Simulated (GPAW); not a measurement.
# Near-edge structure at the O K edge of MnH4Br2O2 (C2/m)

Aim: the near-edge shape at the O K edge of MnH4Br2O2 (C2/m), and what the core hole does to it.

Main program and level: GPAW 26.7.0; X-ray absorption from dipole matrix elements to empty bands, plane-wave PAW LDA+U.

**1. The starting structure**

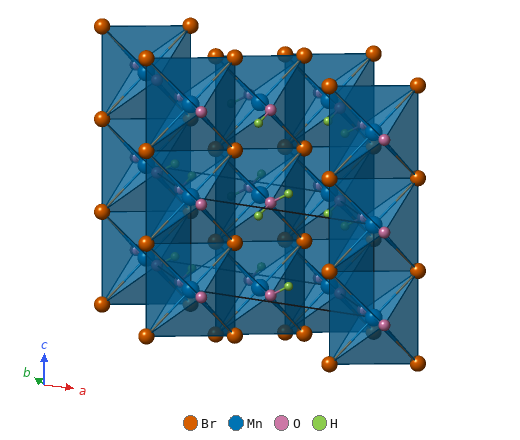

The starting structure, seen slightly off an axis (bromine orange, manganese blue, oxygen pink, hydrogen green). 1×1×2 cells are drawn. This picture shows the conventional cell, with its axes. Some periodic images of atoms are drawn too.

Coordinates:

```xyz
9
Lattice="4.0223 -4.4604 0.0000 4.0223 4.4604 0.0000 -0.7161 0.0000 3.8984" Properties=species:S:1:pos:R:3 pbc="T T T"
Br    1.5289    0.0000    2.2477
Br    5.7997    0.0000    1.6507
Mn    0.0000    0.0000    0.0000
O     4.0223    2.3017    0.0000
O     4.0223   -2.3017    0.0000
H     4.5805   -1.7151    0.5627
H     2.7481   -1.7151    3.3357
H     4.5805    1.7151    0.5627
H     2.7481    1.7151    3.3357
```

**2. The field without a hole**

A plain self-consistent run shows whether there is a gap and which moments survive; both decide the set-up of the core-hole run.

The input, scf.py:

```python
import numpy as np
from ase import Atoms
from ase.parallel import parprint, paropen
from gpaw import GPAW, PW, FermiDirac, Mixer, MixerDif, setup_paths
from gpaw.test import gen
setup_paths.insert(0, '.')
gen('O', name='nch1s', xcname='LDA', corehole=(1, 0, 0), write_xml=True)
from gpaw.mpi import world
world.barrier()

atoms = Atoms('Br2MnO2H4',
    cell=[[4.02234817, -4.46040146, 0],
     [4.02234817, 4.46040146, 0],
     [-0.71610558, 0, 3.8984251]],
    scaled_positions=[[0.241373, 0.241373, 0.576571],
     [0.758627, 0.758627, 0.423429],
     [0, 0, 0],
     [0.2419855, 0.7580145, 0],
     [0.7580145, 0.2419855, 0],
     [0.774492, 0.389977, 0.144337],
     [0.610023, 0.225508, 0.855663],
     [0.389977, 0.774492, 0.144337],
     [0.225508, 0.610023, 0.855663]],
    magmoms=[0.0, 0.0, 4.0, 0.0, 0.0, 0.0, 0.0, 0.0, 0.0],
    pbc=True)
atoms.calc = calc = GPAW(legacy_gpaw=True, mode=PW(500), xc='LDA', setups={'Mn': ':d,5', 3: 'nch1s'},
    kpts={'size': (4, 4, 6), 'gamma': True}, occupations=FermiDirac(0.05),
    charge=0, mixer=MixerDif(0.05, 8, 50), maxiter=150,
    convergence={'density': 0.0001}, txt='scf.txt')
energy = atoms.get_potential_energy() + calc.get_reference_energy()
ef = calc.get_fermi_level()
out = dict(energy=energy, fermi=ef, forces=atoms.get_forces().tolist(), magmoms=atoms.get_magnetic_moments().tolist())
parprint(f'all-electron energy {energy:.4f} eV, Fermi level {ef:.4f} eV')
ev = np.array([[calc.get_eigenvalues(k, s) for k in range(len(calc.get_ibz_k_points()))] for s in range(calc.get_number_of_spins())])
out['homo'], out['lumo'], out['counts'] = ev[ev < ef].max(), ev[ev > ef].min(), sorted(set((ev < ef).sum((0, 2)).tolist()))
out['filled'] = (ev[:, 0] < ef).sum(1).tolist()
import json
with paropen('out.json', 'w') as f:
    json.dump(out, f)
```

Started as:

```bash
$ OMP_NUM_THREADS=1 mpirun -n 4 gpaw python scf.py
```

Numbers of over 12 decimals in the logs are rounded to 6 here.

The program printed:

```text
Input parameters:
  convergence: {density: 0.0001}
  kpts: {gamma: True,
         size: (4, 4, 6)}
  maxiter: 150
  mixer: {backend: pulay,
          beta: 0.05,
          method: difference,
          nmaxold: 8,
          weight: 50}
  mode: {ecut: 500.0,
         name: pw}
  occupations: {fixmagmom: False,
                name: fermi-dirac,
                width: 0.05}
  setups: {3: nch1s,
           Mn: :d,5}

Initialize ...

[... PAW data sets ...]

Reference energy: -177184.892721  # eV

Spin-polarized calculation.
Initial magnetic moment: 4.000000

[... convergence settings ...]
Symmetries present (total): 2
  [... symmetry matrices ...]

96 k-points: 4 x 4 x 6 Monkhorst-Pack grid + [1/8,1/8,1/12]
34 k-points in the irreducible part of the Brillouin zone
       k-points in crystal coordinates                weights
   0:     0.00000000    0.00000000    0.00000000          1/96
   1:     0.00000000    0.00000000    0.16666667          2/96
   2:     0.00000000    0.00000000    0.33333333          2/96
   3:     0.00000000    0.00000000    0.50000000          1/96
   4:     0.25000000   -0.25000000    0.00000000          2/96
   5:     0.25000000   -0.25000000    0.16666667          4/96
   6:     0.25000000   -0.25000000    0.33333333          4/96
   7:     0.25000000   -0.25000000    0.50000000          2/96
   8:     0.25000000    0.00000000   -0.33333333          4/96
   9:     0.25000000    0.00000000   -0.16666667          4/96
          ...
  33:     0.50000000    0.50000000    0.50000000          1/96

Wave functions: Plane wave expansion
  Cutoff energy: 500.000 eV
  Number of coefficients (min, max): 3536, 3574
  Pulay-stress correction: 0.000000 eV/Ang^3 (de/decut=0.000000)
  Using FFTW library
  Wavefunction extrapolation:
    Improved wavefunction reuse through dual PAW basis

Occupation numbers: Fermi-Dirac:
  width: 0.0500  # eV

Eigensolver
   Davidson(niter=2)

Densities:
  Coarse grid: 32*32*21 grid
  Fine grid: 64*64*42 grid
  Total Charge: 0.000000

Density mixing:
  Method: difference
  Backend: pulay
  Linear mixing parameter: 0.05
  old densities: 8
  Width of damping distribution: 1.1
  Damping of long wavelength oscillations: 50

[... Hamiltonian set-up ...]
Number of atoms: 9
Number of atomic orbitals: 33
Number of bands in calculation: 33
Number of valence electrons: 45
Bands to converge: occupied

... initialized

Initializing position-dependent things.

Density initialized from atomic densities
Creating initial wave functions:
  33 bands from LCAO basis set

                H

            BrH
                     H Br
                    O
        Mn         H
                 O

Atomic positions and initial magnetic moments

Positions:
   0 Br     1.528887    0.000000    2.247719    ( 0.0000,  0.0000,  0.0000)
   1 Br     5.799704    0.000000    1.650706    ( 0.0000,  0.0000,  0.0000)
   2 Mn     0.000000    0.000000    0.000000    ( 0.0000,  0.0000,  4.0000)
   3 O      4.022348    2.301697    0.000000    ( 0.0000,  0.0000,  0.0000)
   4 O      4.022348   -2.301697    0.000000    ( 0.0000,  0.0000,  0.0000)
   5 H      4.580539   -1.715091    0.562687    ( 0.0000,  0.0000,  0.0000)
   6 H      2.748052   -1.715091    3.335738    ( 0.0000,  0.0000,  0.0000)
   7 H      4.580539    1.715091    0.562687    ( 0.0000,  0.0000,  0.0000)
   8 H      2.748052    1.715091    3.335738    ( 0.0000,  0.0000,  0.0000)

Unit cell:
           periodic     x           y           z      points  spacing
  1. axis:    yes    4.022348   -4.460401    0.000000    32     0.1850
  2. axis:    yes    4.022348    4.460401    0.000000    32     0.1850
  3. axis:    yes   -0.716106    0.000000    3.898425    21     0.1856

  Lengths:   6.006202   6.006202   3.963651
  Angles:   96.949434  96.949434  95.912312

Effective grid spacing dv^(1/3) = 0.1867

iter:   1   -49.716236                   +4.0016
iter:   2   -49.583526   -0.73  -1.05    +4.7005
iter:   3   -47.497251   -1.03  -1.08    +4.9507
iter:   4   -47.495836   -2.16  -1.36    +4.9578
iter:   5   -47.478584c  -2.18  -1.39    +4.9904
iter:   6   -47.571881   -1.58  -1.83    +4.9898
iter:   7   -47.409440   -2.67  -1.73    +4.9972
iter:   8   -47.380626   -2.74  -2.09    +5.0006
iter:   9   -47.382964   -4.15  -2.74    +5.0004
iter:  10   -47.379985c  -3.86  -2.61    +5.0001
iter:  11   -47.380104c  -4.50  -3.28    +5.0001
iter:  12   -47.379916c  -5.16  -3.28    +5.0000
iter:  13   -47.379918c  -6.32  -3.74    +5.0000
iter:  14   -47.379915c  -7.18  -3.87    +5.0000
iter:  15   -47.379913c  -6.50  -3.99    +5.0000
iter:  16   -47.379913c  -8.13c -4.71c   +5.0000

Converged after 16 iterations.

Dipole moment: (-0.000000, 0.000000, -0.000000) |e|*Ang

Total magnetic moment: (0.000000, 0.000000, 5.000000)
Local magnetic moments:
   0 Br ( 0.000000,  0.000000,  0.025603)
   1 Br ( 0.000000,  0.000000,  0.025603)
   2 Mn ( 0.000000,  0.000000,  4.539205)
   3 O  ( 0.000000,  0.000000,  0.012383)
   4 O  ( 0.000000,  0.000000,  0.012383)
   5 H  ( 0.000000,  0.000000,  0.001061)
   6 H  ( 0.000000,  0.000000,  0.001061)
   7 H  ( 0.000000,  0.000000,  0.001061)
   8 H  ( 0.000000,  0.000000,  0.001061)

Energy contributions relative to reference atoms: (reference = -177184.892721)

Kinetic:        +53.501045
Potential:      -53.163948
External:        +0.000000
XC:             -47.800227
Entropy (-ST):   -0.000000
Local:           +0.083216
SIC:             +0.000000
--------------------------
Free energy:    -47.379913
Extrapolated:   -47.379913

Spin contamination: 0.002326 electrons
Showing only first 2 kpts
                      Up                     Down
 Kpt  Band  Eigenvalues  Occupancy  Eigenvalues  Occupancy
  0    20     -1.06730    1.00000      3.43387    0.00000
  0    21     -0.89992    1.00000      4.33052    0.00000
  0    22     -0.80573    1.00000      5.17065    0.00000
  0    23     -0.64903    1.00000      5.56283    0.00000

  1    20     -1.15995    1.00000      4.13416    0.00000
  1    21     -1.15203    1.00000      4.69919    0.00000
  1    22     -0.87279    1.00000      5.09134    0.00000
  1    23     -0.64204    1.00000      5.45743    0.00000

Fermi level: 1.20910

Gap: 3.195 eV
Transition (v -> c):
  (s=0, k=20, n=24, [0.50, 0.00, 0.00]) -> (s=0, k=0, n=25, [0.00, 0.00, 0.00])
Direct/indirect transitions are different
Direct gap: 3.199 eV
Transition at: (s=0, k=0, n=24, [0.00, 0.00, 0.00])

Forces in eV/Ang:
  0 Br   -0.16095   -0.00000    0.06582
  1 Br    0.16095   -0.00000   -0.06582
  2 Mn    0.00000    0.00000    0.00000
  3 O     0.00000    0.60084    0.00000
  4 O     0.00000   -0.60084    0.00000
  5 H     0.22424    0.17895    0.23722
  6 H    -0.22424    0.17895   -0.23722
  7 H     0.22424   -0.17895    0.23722
  8 H    -0.22424   -0.17895   -0.23722
Scalar-relativistic atomic LDA calculation for O (Oxygen, Z=8)
Core hole in 1s state (1s occupation: 2.0)
300 radial gridpoints.
|------------------------------------------------|
|------------------------------------------------|
[... the atom generator's iteration count ...]

Energy contributions:
-------------------------
Kinetic:      +74.266897
XC:            -7.772280
Potential:   -141.018865
-------------------------
Total:        -74.524248

state      eigenvalue         ekin         rmax
-----------------------------------------------
1s^2.0 :   -18.772897    28.821965        0.130
2s^2.0 :    -0.872866     3.204810        0.874
2p^4.0 :    -0.337925     2.553337        0.813
-----------------------------------------------
(units: Bohr and Hartree)

Generating PAW setup
Kinetic energy of the core from tauc = 57.689706
Cutoffs:
rc(s)=1.300
rc(p)=1.130
rc(d)=1.170
rc(vbar)=1.300
rc(comp)=1.260
rc(nct)=1.300

Kinetic energy of the core states: 57.643930
Charge: 0.0
Core electrons: 2.0
Valence electrons: 6.0
Pseudo-core charge: 0.000776
Shape function alpha=6.299
Pseudo-electron charge 5.666261
state    eigenvalue         norm
--------------------------------
2s(2) :    -0.872866     1.079797
*s    :     0.127134
2p(4) :    -0.337925     0.876472
*p    :     0.662075
*d    :     0.000000
--------------------------------

Diagonalizing with gridspacing h=0.050

state   all-electron     PAW
-------------------------------
2s:      -0.872866    -0.873954
2p:      -0.337925    -0.341740
*d:                    0.050276
*f:                    0.077289
-------------------------------
all-electron energy -177232.2726 eV, Fermi level 1.2091 eV
```

Elapsed: 39 s, on 4 MPI ranks of Arm Neoverse V2, shared host; peak memory 0.29 GiB; 2.6 min of CPU time.

The mesh shows a gap of 3.19 eV, so the hole is first treated in a charged cell, without the excited electron.

Site moments (μB): 0.03, 0.03, 4.54, 0.01, 0.01, 0.00, 0.00, 0.00, 0.00.

**3. Spectrum without a core hole, O atom 4**

This cheap baseline ignores the attraction of the hole: it shows the absorber's empty states as they are in the ground state. The data set with a hole of occupation 0 only carries the core orbital.

The absorber has 2 H at 0.99 Å and 1 Mn at 2.16 Å (distorted trigonal planar, site symmetry 2).

The input, xas.py:

```python
import numpy as np
from ase import Atoms
from ase.parallel import parprint, paropen
from gpaw import GPAW, PW, FermiDirac, Mixer, MixerDif, setup_paths
from gpaw.test import gen
setup_paths.insert(0, '.')
gen('O', name='nch1s', xcname='LDA', corehole=(1, 0, 0), write_xml=True)
from gpaw.mpi import world
world.barrier()

atoms = Atoms('Br2MnO2H4',
    cell=[[4.02234817, -4.46040146, 0],
     [4.02234817, 4.46040146, 0],
     [-0.71610558, 0, 3.8984251]],
    scaled_positions=[[0.241373, 0.241373, 0.576571],
     [0.758627, 0.758627, 0.423429],
     [0, 0, 0],
     [0.2419855, 0.7580145, 0],
     [0.7580145, 0.2419855, 0],
     [0.774492, 0.389977, 0.144337],
     [0.610023, 0.225508, 0.855663],
     [0.389977, 0.774492, 0.144337],
     [0.225508, 0.610023, 0.855663]],
    magmoms=[0.0, 0.0, 4.0, 0.0, 0.0, 0.0, 0.0, 0.0, 0.0],
    pbc=True)
atoms.calc = calc = GPAW(legacy_gpaw=True, mode=PW(500), xc='LDA', setups={'Mn': ':d,5', 3: 'nch1s'},
    kpts={'size': (4, 4, 6), 'gamma': True}, occupations=FermiDirac(0.02),
    charge=0, mixer=MixerDif(0.05, 8, 50), maxiter=150,
    convergence={'density': 0.0001}, txt='scf.txt')
energy = atoms.get_potential_energy() + calc.get_reference_energy()
ef = calc.get_fermi_level()
out = dict(energy=energy, fermi=ef, forces=atoms.get_forces().tolist(), magmoms=atoms.get_magnetic_moments().tolist())
parprint(f'all-electron energy {energy:.4f} eV, Fermi level {ef:.4f} eV')
ev = np.array([[calc.get_eigenvalues(k, s) for k in range(len(calc.get_ibz_k_points()))] for s in range(calc.get_number_of_spins())])
out['homo'], out['lumo'], out['counts'] = ev[ev < ef].max(), ev[ev > ef].min(), sorted(set((ev < ef).sum((0, 2)).tolist()))
out['filled'] = (ev[:, 0] < ef).sum(1).tolist()

from ase.units import Ha
from gpaw.xas import dipole_matrix_elements
nb = int(calc.get_number_of_electrons() / 2) + 91
top, nb = nb, nb + 8 + nb // 12
nscf = calc.fixed_density(kpts={'size': (4, 4, 6), 'gamma': True}, nbands=nb,
    convergence={'bands': top, 'eigenstates': 1e-5}, maxiter=60, txt='nscf.txt')
cell = atoms.cell.array
ops = [cell.T @ U.T @ np.linalg.inv(cell.T) for U in nscf.wfs.kd.symmetry.op_scc]
filled = [25, 20]  # bands filled in the ground state, by spin
E = np.arange(-25, 34, 0.1)
fwhm = np.interp(E, [4, 25], [0.9, 3.5])
Y, X, zero, highest = 0, 0, 1e9, 1e9
for spin in range(nscf.get_number_of_spins()):
    wfs = nscf.wfs
    A = dipole_matrix_elements(wfs.setups[3])
    eps = np.zeros((wfs.kd.nibzkpts, nb))
    d = np.zeros((3, A.shape[1], wfs.kd.nibzkpts, nb), complex)
    for kpt in wfs.kpt_u:
        if kpt.s == spin and 3 in kpt.P_ani:
            eps[kpt.k] = kpt.eps_n * Ha
            d[:, :, kpt.k] = (kpt.weight * wfs.nspins / 2) ** 0.5 * np.inner(A, kpt.P_ani[3])
    world.sum(eps)
    world.sum(d)
    T = np.einsum('amkn,bmkn->abkn', d, d.conj()).real
    T = sum(np.einsum('ai,ijkn,bj->abkn', R, T, R) for R in ops) / len(ops)
    empty = np.ones_like(eps, bool) & (np.arange(nb) >= filled[spin])
    zero, highest = min(zero, eps[empty].min()), min(highest, eps[:, top - 1].min())
    lines = [(eps, T, empty)] if spin == 0 else lines + [(eps, T, empty)]
for eps, T, empty in lines:
    f = np.einsum('aakn->akn', T).reshape(3, -1)
    x = eps.ravel() - zero
    w = np.interp(x, E, fwhm) / 2.35482
    g = np.exp(-0.5 * ((E[:, None] - x) / w) ** 2) / (w * (2 * np.pi) ** 0.5)
    Y = Y + (f * empty.ravel()) @ g.T
    X = X + (f * ~empty.ravel()) @ g.T
out.update(E=E.round(2).tolist(), xas=Y.tolist(), xes=X.tolist(), zero=zero, valid=highest - zero, nk=len(eps), nb=nb)
for i in range(0, len(E), 10):
    parprint(f'{E[i]:7.2f}', *(f'{v:10.3e}' for v in Y[:, i]))
import json
with paropen('out.json', 'w') as f:
    json.dump(out, f)
```

Started as:

```bash
$ OMP_NUM_THREADS=1 mpirun -n 4 gpaw python xas.py
```

The program printed:

```text
Input parameters:
  convergence: {density: 0.0001}
  kpts: {gamma: True,
         size: (4, 4, 6)}
  maxiter: 150
  mixer: {backend: pulay,
          beta: 0.05,
          method: difference,
          nmaxold: 8,
          weight: 50}
  mode: {ecut: 500.0,
         name: pw}
  occupations: {fixmagmom: False,
                name: fermi-dirac,
                width: 0.02}
  setups: {3: nch1s,
           Mn: :d,5}

[...]
2s:      -0.872866    -0.873954
2p:      -0.337925    -0.341740
*d:                    0.050276
*f:                    0.077289
-------------------------------
all-electron energy -177232.2726 eV, Fermi level 1.2091 eV
 -25.00 9.417e-252 8.180e-252 7.456e-252
 -24.00 5.320e-242 4.579e-242 4.161e-242
 -23.00 1.915e-232 1.633e-232 1.480e-232
 -22.00 4.389e-223 3.707e-223 3.354e-223
[...]
32.00  1.331e-04  1.427e-04  1.227e-04
  33.00  1.230e-04  1.245e-04  1.190e-04
[key lines of the parts left out:]
Converged after 16 iterations.
Dipole moment: (-0.000000, 0.000000, -0.000000) |e|*Ang
Free energy:    -47.379913
Fermi level: 1.20910
```

The job ended after 2.8 min (4 MPI ranks; peak memory 0.55 GiB; 11 min of CPU time).

The O K spectrum, O atom 4, no core hole (energy from the lowest empty level; intensity scaled to a mean of 1 over the first 20 eV; polarised curves are means over the symmetry-equivalent atoms):

```
E (eV)  isotropic  ε ∥ x  ε ∥ y  ε ∥ z
  -2.0       0.00   0.00   0.00   0.00
  -0.5       0.00   0.00   0.00   0.00
   1.0       0.07   0.05   0.12   0.04
   2.5       0.59   0.54   0.71   0.51
   4.0       1.03   0.90   1.29   0.91
   5.5       2.59   2.79   2.23   2.74
   7.0       1.73   1.52   1.98   1.68
   8.5       0.97   0.82   1.19   0.91
  10.0       0.93   0.81   1.29   0.70
  11.5       0.84   0.82   0.93   0.78
  13.0       0.71   0.71   0.63   0.80
  14.5       0.73   0.80   0.59   0.80
  16.0       1.02   1.18   0.84   1.03
  17.5       1.11   1.20   0.97   1.15
  19.0       0.95   0.86   0.99   0.98
  20.5       0.79   0.68   0.88   0.81
  22.0       0.67   0.64   0.70   0.66
  23.5       0.62   0.65   0.61   0.60
  25.0       0.69   0.73   0.68   0.65
  26.5       0.73   0.73   0.76   0.69
  28.0       0.76   0.74   0.78   0.76
  29.5       0.81   0.79   0.81   0.82
  31.0       0.78   0.77   0.83   0.73
```

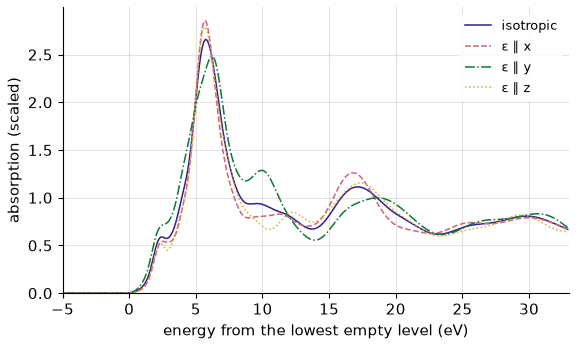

The O K edge, O atom 4, no core hole: main maxima at 5.7 and 17.1 eV.

Main maxima below 24 eV (height): 5.7 eV (2.66) and 17.1 eV (1.11). A K edge sees empty p states on the absorber.

The same matrix elements for filled bands give the O K emission of O atom 4 (ground-state approximation; energy from the lowest empty level, largest value 1):

```
E (eV)  emission
 -24.0      0.00
 -22.5      0.03
 -21.0      0.00
 -19.5      0.00
 -18.0      0.00
 -16.5      0.00
 -15.0      0.00
 -13.5      0.00
 -12.0      0.02
 -10.5      0.57
  -9.0      0.34
  -7.5      0.15
  -6.0      0.49
  -4.5      0.47
  -3.0      0.01
  -1.5      0.00
   0.0      0.00
   1.5      0.00
   3.0      0.00
```

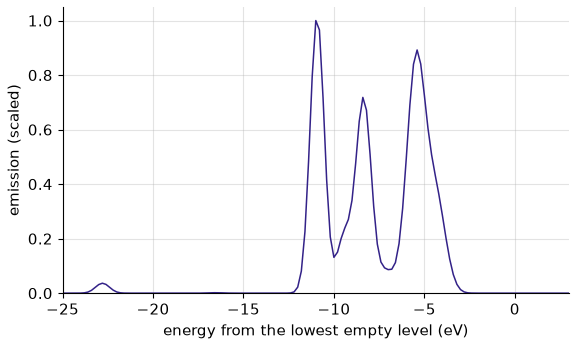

X-ray emission from the filled bands.

Emission maxima: -11.0 eV (1.00), -8.4 eV (0.72) and -5.4 eV (0.89).

[end of part 1 of 3]

[Banner, clock and machine lines of the logs are left out without a mark of their own.]

[Logs are printed without paths, hosts, clocks, repeated set-up lines and the standing remarks that a program may print on its own settings, such as how far it seeks lower states.]

[Hosts, paths, dates, database ids (printed as entryN), source tags and the programs' standing remarks are cut or masked in the printed files.]

[Lists of maxima count a maximum above −3 eV only where it reaches 4 % of the highest in the window and stands out from its surroundings by 2 % of it (1.5 % where it reaches 55 %); shoulders and weaker maxima are passed over, and of the rest the first, up to two pre-edge ones and the few strongest are named.]
